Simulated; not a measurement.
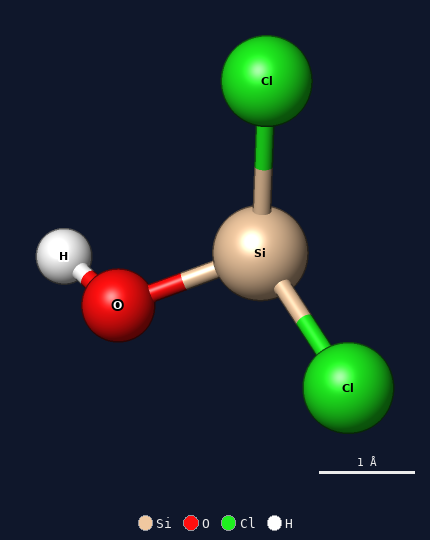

*The input geometry (ball-and-stick view, seen at a tilt).*

Bond lengths as drawn: Cl–Si 2.01 to 2.03 Å, H–O 0.96 Å and O–Si 1.62 Å.

SiHCl2O: geometry relaxation

The run: geometry relaxation of SiHCl2O, multiplicity 2. Method and program: r2SCAN/def2-SVP, UKS.

Figures and captions count atoms from 1; the log counts them from 0 in places.

Input file:
```yaml
crystal:
  periodic: [false, false, false]
  atoms:
    - {symbol: Si, position_ang: [-0.270900, 0.041200, -0.123700]}
    - {symbol: O, position_ang: [1.051900, -0.855800, 0.114900]}
    - {symbol: Cl, position_ang: [-1.218400, -0.789200, -1.696000]}
    - {symbol: Cl, position_ang: [0.111400, 2.012000, -0.434200]}
    - {symbol: H, position_ang: [1.594100, -0.653200, 0.881200]}
basis:
  gaussian: {orbitals: def2-SVP}
magnetization: {spin_polarized: true, initial_magnetization: 1}
hamiltonian: {xc: r2scan}
relax: {}
```

Machine: 1 thread of Arm Neoverse V1, 24 GiB of memory available, shared host.

Launched with:
```bash
dft run input.yaml --threads 1 --pin off --max-ram 3480MiB --events-out events.jsonl --progress --plain --runs-dir runs
```

The program's output:
```
The last accepted step is kept in runs//last_step.txt (removed where the run ends without a failure and the disk answers)
Functional definition: r2SCAN
  name "r2SCAN"
  parameter k0 = 0.174
  parameter k1 = 0.065
  parameter a1 = 4.9479
  exchange = r2scan_x(k0 = k0, k1 = k1, a1 = a1)
  correlation = r2scan_c
787 factors; their error is unknown
mean field evaluation 1: about -34969.1839 eV, gradient 3.6e1 eV
mean field evaluation 2: about -34944.3621 eV, gradient 8.3e1 eV
mean field evaluation 4: about -34973.6376 eV, gradient 2.9e0 eV
mean field evaluation 8: about -34973.6179 eV, gradient 6.3e-2 eV
mean field evaluation 16: about -34973.6179 eV, gradient 4.7e-5 eV
mean field -34973.61789887 eV, -1285.2567518140 hartree, gradient 4.7e-5 eV, S^2 0.752293; 0 other end points of the search recorded, 0 dependent functions left out
the calculation of the forces begins
reference -34973.61790676 eV, -1285.2567521036 hartree; 29, 28 occupied and 44, 45 virtual orbitals, 787 factors
relax step   1: F+E_penalty+E_count = -34973.61789887 eV  Δ(F+E_penalty+E_count) = +0.000e0 eV  max|allowed force component| = 1.178e0 eV/Å  Δτ_max = 0.0000 Å  (30 SCF iters, accepted)
these checks for a lower state are left out or cut short: starts, cluster_reference, orbital_swaps, neighbouring_geometries, increment
787 factors; their error is unknown
mean field -34973.69174661 eV, -1285.2594656683 hartree, gradient 2.7e-5 eV, S^2 0.752607; 0 other end points of the search recorded, 0 dependent functions left out
the calculation of the forces begins
reference -34973.69175438 eV, -1285.2594659538 hartree; 29, 28 occupied and 44, 45 virtual orbitals, 787 factors
relax step   2: F+E_penalty+E_count = -34973.69174661 eV  Δ(F+E_penalty+E_count) = -7.385e-2 eV  max|allowed force component| = 5.030e-1 eV/Å  Δτ_max = 0.0951 Å  (32 SCF iters, accepted)
these checks for a lower state are left out or cut short: starts, cluster_reference, orbital_swaps, neighbouring_geometries, increment
787 factors; their error is unknown
mean field -34973.70901934 eV, -1285.2601004294 hartree, gradient 1.4e-5 eV, S^2 0.752600; 0 other end points of the search recorded, 0 dependent functions left out
the calculation of the forces begins
reference -34973.70902714 eV, -1285.2601007159 hartree; 29, 28 occupied and 44, 45 virtual orbitals, 787 factors
relax step   3: F+E_penalty+E_count = -34973.70901934 eV  Δ(F+E_penalty+E_count) = -1.727e-2 eV  max|allowed force component| = 2.090e-1 eV/Å  Δτ_max = 0.0421 Å  (32 SCF iters, accepted)
these checks for a lower state are left out or cut short: starts, cluster_reference, orbital_swaps, neighbouring_geometries, increment
787 factors; their error is unknown
mean field evaluation 32: about -34973.7703 eV, gradient 8.6e-4 eV
mean field -34973.71039944 eV, -1285.2601511470 hartree, gradient 1.6e-5 eV, S^2 0.752598; 0 other end points of the search recorded, 0 dependent functions left out
the calculation of the forces begins
reference -34973.71040724 eV, -1285.2601514336 hartree; 29, 28 occupied and 44, 45 virtual orbitals, 787 factors
relax step   4: F+E_penalty+E_count = -34973.71039944 eV  Δ(F+E_penalty+E_count) = -1.380e-3 eV  max|allowed force component| = 9.177e-2 eV/Å  Δτ_max = 0.0088 Å  (34 SCF iters, accepted)
these checks for a lower state are left out or cut short: starts, cluster_reference, orbital_swaps, neighbouring_geometries, increment
787 factors; their error is unknown
mean field -34973.71176216 eV, -1285.2602012260 hartree, gradient 1.4e-5 eV, S^2 0.752598; 0 other end points of the search recorded, 0 dependent functions left out
the calculation of the forces begins
reference -34973.71176996 eV, -1285.2602015127 hartree; 29, 28 occupied and 44, 45 virtual orbitals, 787 factors
relax step   5: F+E_penalty+E_count = -34973.71176216 eV  Δ(F+E_penalty+E_count) = -1.363e-3 eV  max|allowed force component| = 4.889e-2 eV/Å  Δτ_max = 0.0276 Å  (31 SCF iters, accepted)
these checks for a lower state are left out or cut short: starts, cluster_reference, orbital_swaps, neighbouring_geometries, increment
787 factors; their error is unknown
mean field -34973.71062488 eV, -1285.2601594318 hartree, gradient 1.6e-5 eV, S^2 0.752598; 0 other end points of the search recorded, 0 dependent functions left out
the calculation of the forces begins
reference -34973.71063268 eV, -1285.2601597185 hartree; 29, 28 occupied and 44, 45 virtual orbitals, 787 factors
relax step   6: F+E_penalty+E_count = -34973.71062488 eV  Δ(F+E_penalty+E_count) = +1.137e-3 eV  max|allowed force component| = 2.650e-1 eV/Å  Δτ_max = 0.0241 Å  (32 SCF iters, rejected (line search))
these checks for a lower state are left out or cut short: starts, cluster_reference, orbital_swaps, neighbouring_geometries, increment
787 factors; their error is unknown
mean field -34973.71217363 eV, -1285.2602163473 hartree, gradient 1.6e-5 eV, S^2 0.752600; 0 other end points of the search recorded, 0 dependent functions left out
the calculation of the forces begins
reference -34973.71218143 eV, -1285.2602166340 hartree; 29, 28 occupied and 44, 45 virtual orbitals, 787 factors
relax step   7: F+E_penalty+E_count = -34973.71217363 eV  Δ(F+E_penalty+E_count) = -4.115e-4 eV  max|allowed force component| = 2.884e-2 eV/Å  Δτ_max = 0.0120 Å  (33 SCF iters, accepted)
these checks for a lower state are left out or cut short: starts, cluster_reference, orbital_swaps, neighbouring_geometries, increment
787 factors; their error is unknown
mean field evaluation 64: about -34973.7126 eV, gradient 1.7e-5 eV
mean field -34973.71264684 eV, -1285.2602337375 hartree, gradient 1.7e-5 eV, S^2 0.752603; 0 other end points of the search recorded, 0 dependent functions left out
the calculation of the forces begins
reference -34973.71265464 eV, -1285.2602340243 hartree; 29, 28 occupied and 44, 45 virtual orbitals, 787 factors
relax step   8: F+E_penalty+E_count = -34973.71264684 eV  Δ(F+E_penalty+E_count) = -4.732e-4 eV  max|allowed force component| = 7.123e-2 eV/Å  Δτ_max = 0.0400 Å  (32 SCF iters, accepted)
these checks for a lower state are left out or cut short: starts, cluster_reference, orbital_swaps, neighbouring_geometries, increment
787 factors; their error is unknown
mean field -34973.71277166 eV, -1285.2602383247 hartree, gradient 1.5e-5 eV, S^2 0.752601; 0 other end points of the search recorded, 0 dependent functions left out
the calculation of the forces begins
reference -34973.71277947 eV, -1285.2602386114 hartree; 29, 28 occupied and 44, 45 virtual orbitals, 787 factors
relax step   9: F+E_penalty+E_count = -34973.71277166 eV  Δ(F+E_penalty+E_count) = -1.248e-4 eV  max|allowed force component| = 1.014e-2 eV/Å  Δτ_max = 0.0048 Å  (27 SCF iters, accepted)
these checks for a lower state are left out or cut short: starts, cluster_reference, orbital_swaps, neighbouring_geometries, increment
787 factors; their error is unknown
mean field -34973.71277310 eV, -1285.2602383776 hartree, gradient 1.1e-5 eV, S^2 0.752602; 0 other end points of the search recorded, 0 dependent functions left out
the calculation of the forces begins
reference -34973.71278091 eV, -1285.2602386643 hartree; 29, 28 occupied and 44, 45 virtual orbitals, 787 factors
relax step  10: F+E_penalty+E_count = -34973.71277310 eV  Δ(F+E_penalty+E_count) = -1.440e-6 eV  max|allowed force component| = 1.021e-2 eV/Å  Δτ_max = 0.0016 Å  (27 SCF iters, accepted)
these checks for a lower state are left out or cut short: starts, cluster_reference, orbital_swaps, neighbouring_geometries, increment
787 factors; their error is unknown
mean field -34973.71277862 eV, -1285.2602385804 hartree, gradient 5.4e-5 eV, S^2 0.752601; 0 other end points of the search recorded, 0 dependent functions left out
the calculation of the forces begins
reference -34973.71278642 eV, -1285.2602388671 hartree; 29, 28 occupied and 44, 45 virtual orbitals, 787 factors
relax step  11: F+E_penalty+E_count = -34973.71277862 eV  Δ(F+E_penalty+E_count) = -5.517e-6 eV  max|allowed force component| = 1.827e-3 eV/Å  Δτ_max = 0.0009 Å  (23 SCF iters, accepted)
787 factors; their error is unknown
mean field evaluation 96: about -34973.7128 eV, gradient 9.2e-4 eV
```

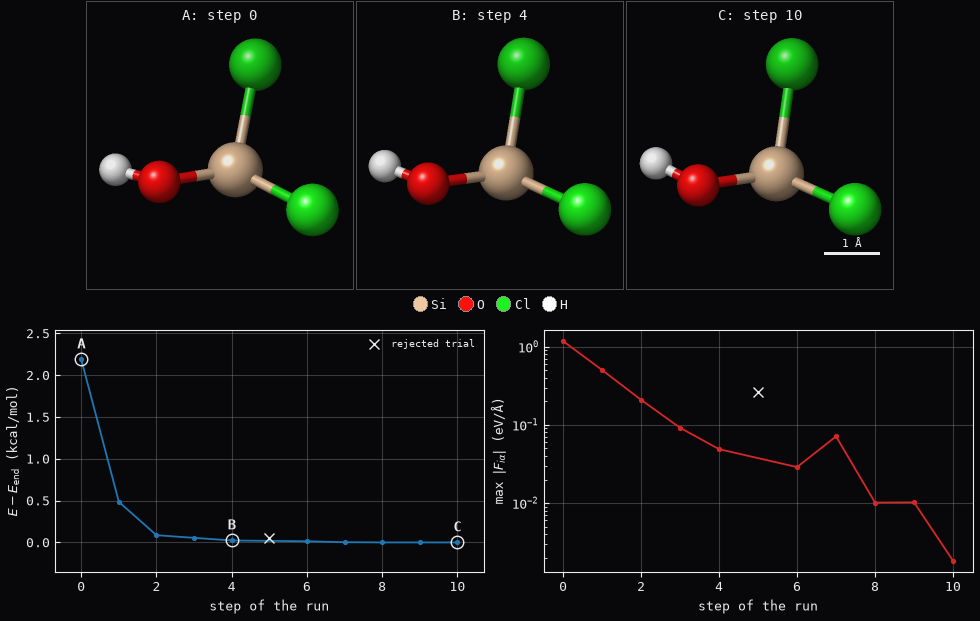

*Frames of the relaxation (ball-and-stick view, seen at a tilt) above the curves, on which the letters mark them (the first geometry is step 0 here and step 1 in the log).*

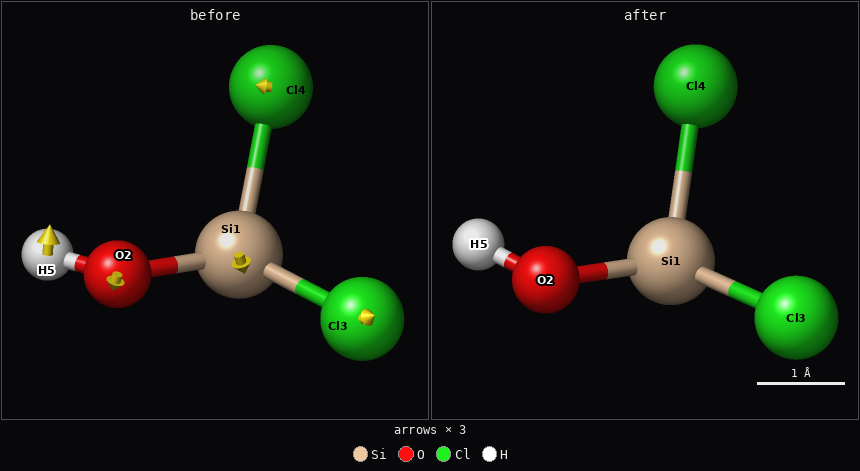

*Before (left) and after (right) the relaxation, at one scale (ball-and-stick view, seen at a tilt). The yellow arrows give the displacements, magnified 3 times.*

After 10 geometry steps the energy has fallen by 2.19 kcal/mol. Largest force component: 1.2 eV/Å at the start, 0.0018 eV/Å at the end. The line search rejected the trial step at point 5 (counted from 0) and went back. The atom that moves furthest after the best rigid fit is H5 (0.12 Å). Largest moves by element: H 0.12 Å, Si 0.09 Å, O 0.08 Å, Cl 0.07 Å. Among the contacts that change: Si1–Cl4 2.031 → 2.083 Å, Si1–Cl3 2.015 → 2.063 Å, Si1–O2 1.616 → 1.656 Å, O2–H5 0.960 → 0.967 Å. Among the angles that change: O2–Si1–Cl4 114.0° → 110.1°. (Atoms are counted from 1 in the order of the input.)

```
mean field -34973.71277862 eV, -1285.2602385804 hartree, gradient 5.4e-5 eV, S^2 0.752601; 1 other end points of the search recorded, 0 dependent functions left out
the calculation of the forces begins
reference -34973.71278642 eV, -1285.2602388671 hartree; 29, 28 occupied and 44, 45 virtual orbitals, 787 factors
Total energy: -34973.71278642 eV, -1285.2602388671 hartree
Atom 0 at    -0.342220     0.005352    -0.079062 Å, force     0.000652    -0.001827     0.000626 eV/Å
Atom 1 at     1.022619    -0.897275     0.172842 Å, force    -0.001092     0.000854    -0.000135 eV/Å
Atom 2 at    -1.230865    -0.789285    -1.763082 Å, force    -0.000450    -0.000156    -0.000589 eV/Å
Atom 3 at     0.166909     1.997099    -0.413804 Å, force     0.000361     0.001207    -0.000207 eV/Å
Atom 4 at     1.651657    -0.560890     0.825306 Å, force     0.000529    -0.000078     0.000305 eV/Å
Dipole moment:     0.203840     0.002115     0.411589 e Å
```

Trajectory as extended XYZ (Å, eV, eV/Å), 11 frames, from step=1 to step=11:
```
5
Properties=species:S:1:pos:R:3:forces:R:3 step=1 energy=-34973.61790
Si   -0.2709    0.0412   -0.1237   -1.1777   0.0940   1.0106
O     1.0519   -0.8558    0.1149    1.0684  -0.6770  -0.0730
Cl   -1.2184   -0.7892   -1.6960   -0.4029  -0.3296  -0.8734
Cl    0.1114    2.0120   -0.4342    0.3017   0.8729  -0.2663
H     1.5941   -0.6532    0.8812    0.2106   0.0397   0.2022
5
Properties=species:S:1:pos:R:3:forces:R:3 step=2 energy=-34973.69175
Si   -0.3197    0.0117   -0.0476   -0.4038   0.4110  -0.5030
O     1.0688   -0.8396    0.1126    0.4114  -0.3786   0.1620
Cl   -1.2229   -0.7695   -1.7394   -0.0371  -0.0242   0.1546
Cl    0.1231    2.0083   -0.4671   -0.0526  -0.0260   0.1467
H     1.6189   -0.6559    0.8836    0.0821   0.0178   0.0397
5
Properties=species:S:1:pos:R:3:forces:R:3 step=3 energy=-34973.70902
Si   -0.3118    0.0200   -0.0820   -0.2090   0.0911  -0.0663
O     1.0592   -0.8726    0.1370    0.1620  -0.0482   0.0495
Cl   -1.2391   -0.7841   -1.7456    0.0545   0.0209   0.0606
Cl    0.1263    2.0261   -0.4458    0.0304  -0.0710   0.0194
H     1.6335   -0.6344    0.8786   -0.0379   0.0073  -0.0632
5
Properties=species:S:1:pos:R:3:forces:R:3 step=4 energy=-34973.71040
Si   -0.3176    0.0187   -0.0820   -0.0918   0.0366  -0.0194
O     1.0572   -0.8734    0.1385    0.0693  -0.0212   0.0263
Cl   -1.2379   -0.7846   -1.7464    0.0291   0.0054   0.0248
Cl    0.1317    2.0211   -0.4422    0.0222  -0.0349   0.0134
H     1.6348   -0.6269    0.8743   -0.0288   0.0141  -0.0450
5
Properties=species:S:1:pos:R:3:forces:R:3 step=5 energy=-34973.71176
Si   -0.3291    0.0153   -0.0813    0.0489  -0.0341   0.0340
O     1.0466   -0.8804    0.1469   -0.0203   0.0231   0.0225
Cl   -1.2345   -0.7868   -1.7505   -0.0077  -0.0101  -0.0209
Cl    0.1449    2.0113   -0.4320    0.0105   0.0117   0.0031
H     1.6402   -0.6045    0.8591   -0.0314   0.0094  -0.0387
5
Properties=species:S:1:pos:R:3:forces:R:3 step=6 energy=-34973.71062 accepted=F
Si   -0.3338    0.0167   -0.0771    0.0110  -0.0317   0.0073
O     1.0315   -0.8885    0.1639   -0.2384  -0.0882  -0.2650
Cl   -1.2249   -0.7882   -1.7539   -0.0170  -0.0029  -0.0106
Cl    0.1465    2.0122   -0.4290    0.0234  -0.0098   0.0095
H     1.6487   -0.5972    0.8383    0.2210   0.1326   0.2587
5
Properties=species:S:1:pos:R:3:forces:R:3 step=7 energy=-34973.71217
Si   -0.3320    0.0136   -0.0810    0.0250  -0.0288   0.0125
O     1.0412   -0.8834    0.1515   -0.0092   0.0108   0.0190
Cl   -1.2341   -0.7890   -1.7535    0.0015   0.0029  -0.0030
Cl    0.1507    2.0088   -0.4270    0.0053   0.0073  -0.0001
H     1.6423   -0.5949    0.8521   -0.0226   0.0079  -0.0285
5
Properties=species:S:1:pos:R:3:forces:R:3 step=8 energy=-34973.71265
Si   -0.3414    0.0067   -0.0786   -0.0006  -0.0082  -0.0047
O     1.0230   -0.8973    0.1714    0.0685   0.0402   0.0697
Cl   -1.2303   -0.7883   -1.7625   -0.0019  -0.0001   0.0026
Cl    0.1638    1.9989   -0.4162    0.0052   0.0004   0.0028
H     1.6530   -0.5650    0.8280   -0.0712  -0.0323  -0.0704
5
Properties=species:S:1:pos:R:3:forces:R:3 step=9 energy=-34973.71277
Si   -0.3421    0.0053   -0.0798    0.0044   0.0082   0.0101
O     1.0227   -0.8972    0.1728   -0.0020   0.0003  -0.0031
Cl   -1.2311   -0.7898   -1.7629   -0.0011  -0.0010  -0.0066
Cl    0.1671    1.9979   -0.4135   -0.0017  -0.0086  -0.0011
H     1.6516   -0.5611    0.8255    0.0004   0.0011   0.0007
5
Properties=species:S:1:pos:R:3:forces:R:3 step=10 energy=-34973.71277
Si   -0.3427    0.0053   -0.0783    0.0036  -0.0003  -0.0102
O     1.0224   -0.8970    0.1727   -0.0006  -0.0005   0.0036
Cl   -1.2305   -0.7892   -1.7632   -0.0008   0.0012   0.0046
Cl    0.1671    1.9969   -0.4140   -0.0018  -0.0002   0.0023
H     1.6518   -0.5609    0.8250   -0.0004  -0.0001  -0.0002
5
Properties=species:S:1:pos:R:3:forces:R:3 step=11 energy=-34973.71278
Si   -0.3422    0.0054   -0.0791    0.0007  -0.0018   0.0006
O     1.0226   -0.8973    0.1728   -0.0011   0.0009  -0.0001
Cl   -1.2309   -0.7893   -1.7631   -0.0004  -0.0002  -0.0006
Cl    0.1669    1.9971   -0.4138    0.0004   0.0012  -0.0002
H     1.6517   -0.5609    0.8253    0.0005  -0.0001   0.0003
```

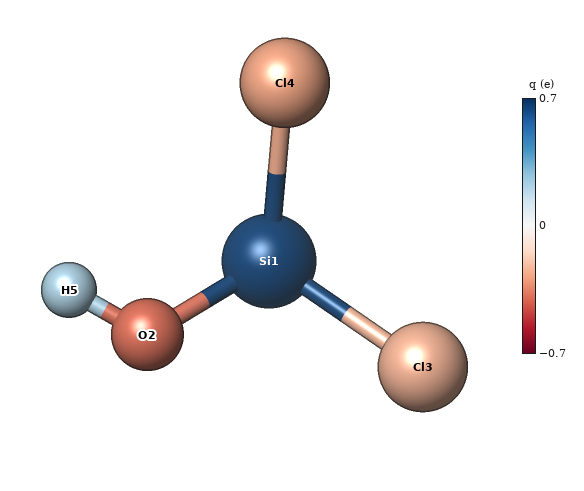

*Mulliken charges, as the colour of each atom (ball-and-stick view, seen at a tilt; atoms are numbered from 1 in the order of the input).*

By element: Si +0.67, O −0.38, Cl −0.26 to −0.24 and H +0.22 e.

Summary:

```tsv
quantity	value
outcome	converged
total energy	−1285.260239 hartree
basis functions	73
largest force	0.002 eV/Å
⟨S²⟩	0.753
SCF solution under orbital rotations	stable
dipole moment	2.21 D
wall time	87 s
peak memory	0.19 GiB
```
